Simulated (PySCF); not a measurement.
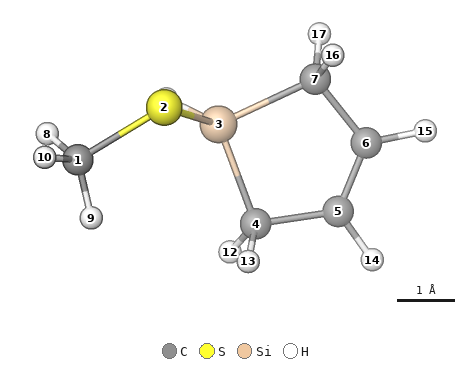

**Figure 1.** The structure as given in the input (ball-and-stick view, seen at a tilt; atoms are numbered from 1 in the order of the input).

C₅H₁₀SSi: excited-state calculation

- system: C₅H₁₀SSi
- method: TDA OPBE/def2-SVPD, vertical, gas phase, core orbitals frozen in the response (PySCF 2.14.0)

Some settings of this run were made unusual or wrong on purpose. The geometry comes from this level: GFN2-xTB.

**Input file**
```
{"job": {"kind": "uv", "xc": "OPBE", "basis": "def2-SVPD", "nstates": 3, "ntriplets": 0, "tda": true, "scf": {"aux": "def2-universal-jfit", "max_cycle": 71}}, "charge": 0, "multiplicity": 1}
C      3.077045     0.284751     0.275561
S      1.747087    -0.583019     1.164802
Si     0.257831    -0.587514    -0.386143
C     -0.542403     1.108136    -0.741648
C     -2.003269     0.852580    -0.508786
C     -2.388471    -0.330122    -0.063821
C     -1.360477    -1.388178     0.197399
H      3.378184    -0.302807    -0.585661
H      2.730927     1.264944    -0.035178
H      3.907303     0.384931     0.966163
H      0.858113    -1.199205    -1.576703
H     -0.382370     1.465504    -1.760015
H     -0.198870     1.903615    -0.076012
H     -2.699027     1.655435    -0.705458
H     -3.424798    -0.565912     0.130300
H     -1.356477    -1.654753     1.255183
H     -1.607326    -2.296357    -0.351551
```

The first line tells a small driver script what to run in PySCF; the rest is the geometry in Å.

Launch command:
```bash
OMP_NUM_THREADS=1 python <driver script> task.json out
```

**Output**
```
final grid: 133432 points
cycle   1  E = -883.6854305389  dE =  4.804e-01  |g| = 5.389e-01  |ddm| = 6.794e+00
cycle   2  E = -883.5789457418  dE =  1.065e-01  |g| = 8.163e-01  |ddm| = 2.464e+00
cycle   3  E = -883.7717260207  dE = -1.928e-01  |g| = 8.385e-02  |ddm| = 1.795e+00
cycle   4  E = -883.7736939512  dE = -1.968e-03  |g| = 3.028e-02  |ddm| = 4.136e-01
cycle   5  E = -883.7739373169  dE = -2.434e-04  |g| = 1.189e-02  |ddm| = 9.101e-02
cycle   6  E = -883.7739770474  dE = -3.973e-05  |g| = 4.999e-03  |ddm| = 3.991e-02
cycle   7  E = -883.7739834446  dE = -6.397e-06  |g| = 1.713e-03  |ddm| = 1.216e-02
cycle   8  E = -883.7739842403  dE = -7.957e-07  |g| = 5.293e-04  |ddm| = 4.843e-03
cycle   9  E = -883.7739843259  dE = -8.555e-08  |g| = 1.377e-04  |ddm| = 1.663e-03
cycle  10  E = -883.7739843311  dE = -5.272e-09  |g| = 3.977e-05  |ddm| = 4.264e-04
cycle  11  E = -883.7739843315  dE = -3.934e-10  |g| = 1.799e-05  |ddm| = 1.304e-04
converged SCF energy = -883.7739843315

Static polarisability (au): isotropic 104.233, principal 83.266 102.607 126.825

Singlet excitations
state   eV       nm        f      main configurations
  1   5.0800    244.1   0.00255   H->L 0.81, H->L+1 0.18
  2   5.1419    241.1   0.00184   H->L+1 0.81, H->L 0.18
  3   5.5111    225.0   0.00063   H-1->L 0.89, H-1->L+1 0.11
```

**What the run reported**

- outcome: converged
- total energy: −883.773984 hartree
- HOMO: −5.54 eV
- LUMO: −0.53 eV
- dipole moment: 1.41 D
- mean polarisability: 104.23 a.u.
- lowest excitation: 5.08 eV
- hardware: 1 CPU thread, shared host
- wall time: 60 s
- peak memory: 0.66 GiB

Some settings of this run were drawn to be unusual or wrong. It converged; results that depend on the unusual settings are not reference values.

Hardware used: one thread of Arm Neoverse N1. The machine was shared with other jobs.
